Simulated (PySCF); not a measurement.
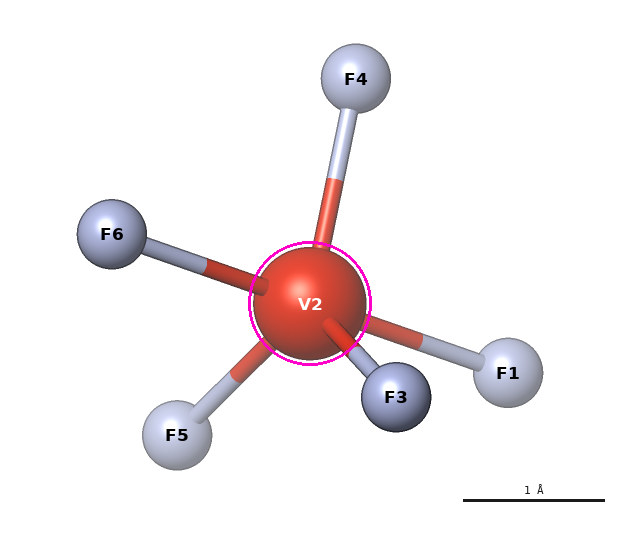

Orthographic view. Distant atoms are faded towards the background colour. The species is neutral and a spin singlet. The geometry was computed by an optimisation with PBE0-D3(BJ)/def2-SVP. No frequency run is at hand to confirm it as a minimum.

### Which atoms are bonded to the circled atom?

The circled atom is V2; it is bonded to F1, F3, F4, F5, F6.

### Which two atoms are farthest apart in space?

F1 and F6, 3.44 Å.

### Which atom is nearest the viewer?

F3, 1.4 Å in front of the mean position.

Run time: the PBE0-D3(BJ)/def2-SVP geometry optimisation behind this (6 atoms in its input) needed 29 s (wall time) on one thread of Arm Neoverse V1, with a peak memory of 0.43 GiB. The host was shared with other jobs, which can slow a run.
